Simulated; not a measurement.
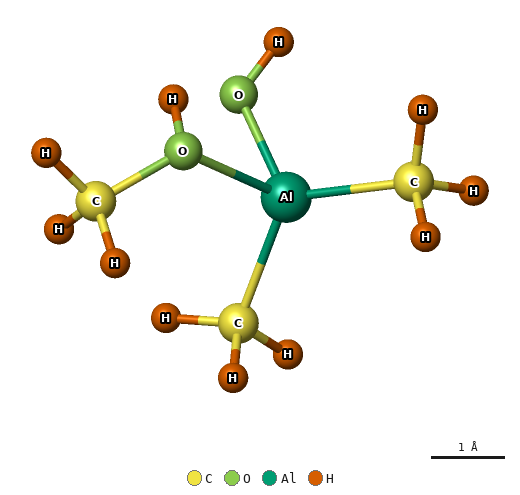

This is the input geometry for a relaxation of C$_{3}$H$_{11}$AlO$_{2}$. Style: ball-and-stick. Shown at a tilt.

The start comes from PBE-D4/def2-SVP.

Computed with an electronic-structure code, RKS PBE0-D4/def2-TZVP.

Input file:
```yaml
crystal:
  periodic: [false, false, false]
  atoms:
    - {symbol: C, position_ang: [1.327380, 1.179101, -1.544663]}
    - {symbol: O, position_ang: [0.441830, 1.280654, -0.424931]}
    - {symbol: Al, position_ang: [-0.328906, -0.274664, 0.621058]}
    - {symbol: C, position_ang: [0.391639, -1.874079, -0.277204]}
    - {symbol: C, position_ang: [-2.263266, 0.026541, 0.855325]}
    - {symbol: O, position_ang: [0.770481, 0.449966, 1.852495]}
    - {symbol: H, position_ang: [1.757913, 2.173935, -1.780193]}
    - {symbol: H, position_ang: [2.145613, 0.451087, -1.361817]}
    - {symbol: H, position_ang: [0.733869, 0.834618, -2.412436]}
    - {symbol: H, position_ang: [0.931954, 1.457799, 0.443585]}
    - {symbol: H, position_ang: [0.039132, -1.973707, -1.327154]}
    - {symbol: H, position_ang: [0.071522, -2.801386, 0.245691]}
    - {symbol: H, position_ang: [1.502366, -1.887795, -0.294405]}
    - {symbol: H, position_ang: [-2.819899, -0.141512, -0.092144]}
    - {symbol: H, position_ang: [-2.701193, -0.670960, 1.602528]}
    - {symbol: H, position_ang: [-2.497957, 1.057691, 1.195396]}
    - {symbol: H, position_ang: [0.478521, 0.712412, 2.739069]}
basis:
  gaussian: {orbitals: def2-TZVP}
hamiltonian: {xc: pbe0, dispersion: d4}
relax: {f_tol: 0.005, max_steps: 150}
```

Launched with:
```bash
dft run in.yaml --threads 4 --pin off --events-out ev --progress --plain --max-ram 11315MiB
```

Q: Predict the outcome.

A: The largest move after the best rigid fit is that of H17, 0.26 Å. By element the largest moves are H 0.26 Å, O 0.18 Å, C 0.10 Å, Al 0.09 Å. Among the contacts that change: Al3–O6 1.803 → 1.753 Å, O2–H10 1.013 → 0.973 Å, O2–Al3 2.027 → 1.995 Å, C1–H7 1.109 → 1.091 Å. Among the angles between lasting bonds that change: Al3–O2–H10 82.9° → 94.0°, O2–Al3–O6 79.2° → 84.5°, C4–Al3–C5 122.5° → 120.0°. The energy falls by 10.5 kJ/mol in 12 accepted moves (13 points after the start). Largest force component: 0.77 eV/Å at the start, 0.0046 eV/Å at the end. The line search rejected the trial step at point 6 of the run, counted from 0.

Final geometry:

```xyz
17

C     1.2483    1.1490   -1.5735
O     0.5113    1.2606   -0.3569
Al   -0.2684   -0.2509    0.6853
C     0.4204   -1.8389   -0.2437
C    -2.2022    0.0632    0.7897
O     0.7201    0.3632    1.9960
H     1.5922    2.1361   -1.8850
H     2.0944    0.4694   -1.4594
H     0.5675    0.7511   -2.3229
H     1.0674    1.5703    0.3793
H     0.0620   -1.9194   -1.2761
H     0.0900   -2.7511    0.2653
H     1.5144   -1.8767   -0.2692
H    -2.6899   -0.0722   -0.1816
H    -2.6874   -0.6368    1.4792
H    -2.4431    1.0731    1.1364
H     0.3840    0.5096    2.8772
```

After the run, drawn alike:

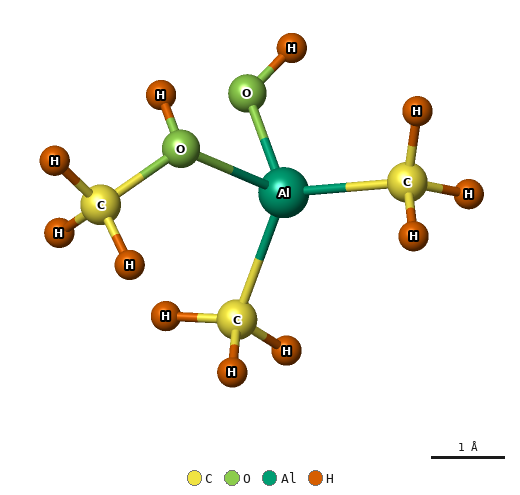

The PBE0-D4/def2-TZVP relaxation behind this (17 atoms in its input) took 68 s of wall time on 4 threads of Arm Neoverse V2. The host was shared, and the program was a development build.
